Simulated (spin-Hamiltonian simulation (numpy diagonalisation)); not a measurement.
# Magnetic moment of Mn⁴⁺ against temperature and field

Computed from a spin Hamiltonian for Mn⁴⁺ in a powder, as isolated centres without exchange between them. Spin S = 3/2; g⊥ = 1.9959 and g∥ = 1.9986; D = −1260 MHz. χ is taken as moment over field at 1 T.

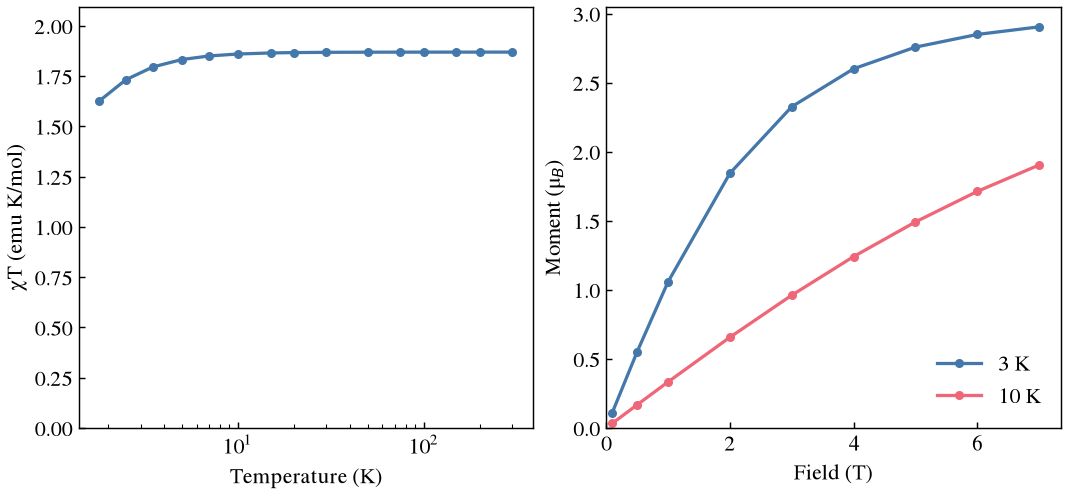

At 300 K χT is 1.870 emu K/mol, an effective moment of 3.87 μ_B. Free spins with S = 3/2 and these g values give the same: N_A μ_B² g² S(S + 1)/3k_B = 1.870. On cooling to 1.8 K it falls by 13 %. The field of 1 T used here begins to saturate the spins at such temperatures, which accounts for it. At 3 K and 7 T the moment is 2.90 μ_B, close to the saturation value g S = 3.00 μ_B.
